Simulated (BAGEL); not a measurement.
# BSiH5Cl− (SMILES [BH3-][SiH2]Cl): HF/6-311+G(d,p) (density fitting with qzvpp-jkfit)

What is the energy change on altering one bond length of BSiH5Cl− at HF/6-311+G** (density fitting with qzvpp-jkfit)? 

The calculation is run with BAGEL 1.2.2.

2 further runs of the same task are left out: 1 that didn't finish, 1 set aside as unsound or not needed.

## (1) Starting point

BSiH5Cl−: 8 atoms, total charge -1, spin state singlet. SMILES: `[BH3-][SiH2]Cl`. The shape is that of a GFN2-xTB optimisation.

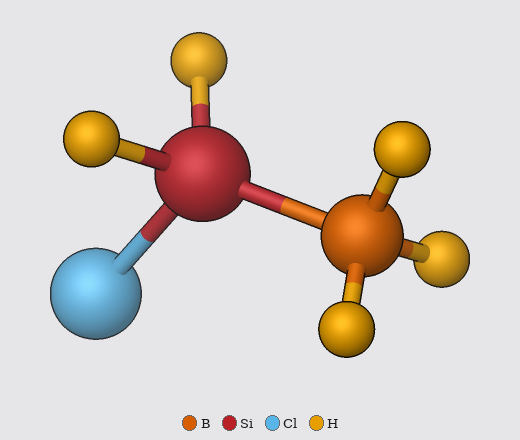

The structure, seen from a chosen angle (boron orange, silicon red, chlorine blue, hydrogen amber).

## (2) A single-point energy at HF/6-311+G(d,p) (density fitting with qzvpp-jkfit)

The input, hf.json:

```json
{ "bagel" : [

{
  "title" : "molecule",
  "basis" : "6-311+gss.json",
  "df_basis" : "qzvpp-jkfit",
  "angstrom" : true,
  "geometry" : [
    { "atom" : "B", "xyz" : [    0.867510,    0.762590,    0.000560 ] },
    { "atom" : "Si", "xyz" : [   -0.677200,   -0.448850,    0.041550 ] },
    { "atom" : "Cl", "xyz" : [   -0.450770,   -2.482050,   -0.598760 ] },
    { "atom" : "H", "xyz" : [    1.298070,    0.924190,   -1.126120 ] },
    { "atom" : "H", "xyz" : [    1.771250,    0.386630,    0.723660 ] },
    { "atom" : "H", "xyz" : [    0.460270,    1.842490,    0.418370 ] },
    { "atom" : "H", "xyz" : [   -1.370130,   -0.792710,    1.318910 ] },
    { "atom" : "H", "xyz" : [   -1.899000,   -0.192280,   -0.778170 ] }
  ]
},
{
  "title" : "hf",
  "charge" : -1
},
{
  "title" : "print",
  "file" : "orbitals.molden",
  "orbitals" : true
}

]}
```

The basis set 6-311+G** is read from a file made from the Basis Set Exchange's data (not shown).

The run is started by

```sh
BAGEL_NUM_THREADS=1 BAGEL hf.json > hf.out
```

Standard output:

```text
* using 1 threads per process

  ===============================================================
  ===============================================================

  *** Geometry ***

  { "atom" : "B", "xyz" : [      1.639356,      1.441086,      0.001058 ] },
  { "atom" : "Si", "xyz" : [     -1.279723,     -0.848204,      0.078518 ] },
  { "atom" : "Cl", "xyz" : [     -0.851832,     -4.690395,     -1.131492 ] },
  { "atom" : "H", "xyz" : [      2.452997,      1.746466,     -2.128058 ] },
  { "atom" : "H", "xyz" : [      3.347177,      0.730625,      1.367519 ] },
  { "atom" : "H", "xyz" : [      0.869784,      3.481801,      0.790605 ] },
  { "atom" : "H", "xyz" : [     -2.589170,     -1.498005,      2.492379 ] },
  { "atom" : "H", "xyz" : [     -3.588590,     -0.363357,     -1.470528 ] },

  Number of auxiliary basis functions:      421

  Since a DF basis is specified, we compute 2- and 3-index integrals:
    o Being stored without compression. Storage requirement is 0.042 GB

  Number of basis functions:      112
  Number of electrons      :       41

    * METHOD: MOLECULE                             0.19

  *** RHF ***

  === Nuclear Repulsion ===
   132.0496755985

      * DIIS with orbital gradients will be used.

  === RHF iteration (6-311+gss.json) ===
      0       -776.00712581          0.01177872           0.08
      1       -776.09412480          0.00411006           0.08
      2       -776.10394500          0.00096353           0.08
      3       -776.10483546          0.00012780           0.08
      4       -776.10485533          0.00003341           0.08
      5       -776.10485681          0.00000968           0.08
      6       -776.10485692          0.00000216           0.08
      7       -776.10485692          0.00000059           0.08
      8       -776.10485692          0.00000019           0.08
      9       -776.10485692          0.00000006           0.08
     10       -776.10485692          0.00000001           0.08
     11       -776.10485692          0.00000000           0.08
    * SCF iteration converged.

    * Permanent dipole moment:
           (    1.103839,     1.269512,     0.086727) a.u.

    * METHOD: HF                                   1.19

    * METHOD: PRINT                                0.02

  ===============================================================
```

It took 1.6 s on 1 thread of Arm Neoverse V2, shared host; peak memory 0.13 GiB.

## (3) The distorted shape, same level

The input, input.json:

```json
{ "bagel": [

{
  "title": "molecule",
  "basis": "6-311+gss.json",
  "df_basis": "qzvpp-jkfit",
  "angstrom": true,
  "geometry": [
    { "atom": "B", "xyz": [       2.721134,       2.216296,      -0.048627 ] },
    { "atom": "Si", "xyz": [      -0.677200,      -0.448850,       0.041550 ] },
    { "atom": "Cl", "xyz": [      -0.450770,      -2.482050,      -0.598760 ] },
    { "atom": "H", "xyz": [       3.151694,       2.377896,      -1.175307 ] },
    { "atom": "H", "xyz": [       3.624874,       1.840336,       0.674473 ] },
    { "atom": "H", "xyz": [       2.313894,       3.296196,       0.369183 ] },
    { "atom": "H", "xyz": [      -1.370130,      -0.792710,       1.318910 ] },
    { "atom": "H", "xyz": [      -1.899000,      -0.192280,      -0.778170 ] }
  ]
},

{ "title": "hf", "charge": -1 },

{ "title": "print", "file": "orbitals.molden", "orbitals": true }

]}
```

The basis set 6-311+G** is read from a file made from the Basis Set Exchange's data (not shown).

The run is started by

```sh
BAGEL_NUM_THREADS=1 BAGEL input.json > input.out
```

Standard output:

```text
* using 1 threads per process

  ===============================================================
  ===============================================================

  *** Geometry ***

  { "atom" : "B", "xyz" : [      5.142198,      4.188192,     -0.091892 ] },
  { "atom" : "Si", "xyz" : [     -1.279723,     -0.848204,      0.078518 ] },
  { "atom" : "Cl", "xyz" : [     -0.851832,     -4.690395,     -1.131492 ] },
  { "atom" : "H", "xyz" : [      5.955838,      4.493572,     -2.221008 ] },
  { "atom" : "H", "xyz" : [      6.850019,      3.477731,      1.274569 ] },
  { "atom" : "H", "xyz" : [      4.372626,      6.228908,      0.697655 ] },
  { "atom" : "H", "xyz" : [     -2.589170,     -1.498005,      2.492379 ] },
  { "atom" : "H", "xyz" : [     -3.588590,     -0.363357,     -1.470528 ] },

  Number of auxiliary basis functions:      421

  Since a DF basis is specified, we compute 2- and 3-index integrals:
    o Being stored without compression. Storage requirement is 0.042 GB

  Number of basis functions:      112
  Number of electrons      :       41

    * METHOD: MOLECULE                             0.18

  *** RHF ***

  === Nuclear Repulsion ===
   109.7764355199

      * DIIS with orbital gradients will be used.

  === RHF iteration (6-311+gss.json) ===
      0       -775.91598254          0.01001623           0.08
      1       -775.99873939          0.00393611           0.08
      2       -776.00954275          0.00100375           0.08
      3       -776.01096992          0.00019762           0.08
      4       -776.01107913          0.00007659           0.08
      5       -776.01109573          0.00002351           0.08
      6       -776.01109761          0.00000680           0.08
      7       -776.01109774          0.00000157           0.08
      8       -776.01109774          0.00000046           0.08
      9       -776.01109774          0.00000017           0.08
     10       -776.01109774          0.00000006           0.08
     11       -776.01109774          0.00000002           0.08
     12       -776.01109774          0.00000001           0.08
    * SCF iteration converged.

    * Permanent dipole moment:
           (   -0.225685,     0.131088,     0.093832) a.u.

    * METHOD: HF                                   1.25

    * METHOD: PRINT                                0.02

  ===============================================================
```

Run time: 1.6 s. Hardware: 1 thread of Arm Neoverse V2, shared host; peak memory 0.13 GiB.

## (4) Outcome

At HF/6-311+G** (density fitting with qzvpp-jkfit):

| quantity | value |
| --- | --- |
| first shape: total energy | -776.10486 Eh |
| first shape: HOMO energy | -5.44 eV |
| first shape: LUMO energy | 4.93 eV |
| first shape: HOMO–LUMO gap (to an unbound level, set by the basis) | 10.36 eV |
| distorted shape: total energy | -776.01110 Eh |
| distorted shape: HOMO energy | -2.80 eV |
| distorted shape: LUMO energy | 3.91 eV |
| distorted shape: HOMO–LUMO gap (to an unbound level, set by the basis) | 6.72 eV |
| energy change with the B1–Si2 bond stretched from 1.964 to 4.320 Å | 2.551 eV |

What this shows: With the B1–Si2 bond stretched from 1.964 to 4.320 Å the energy rises by 2.55 eV (59 kcal/mol). The first shape isn't relaxed at this level, so the change isn't measured from a minimum.
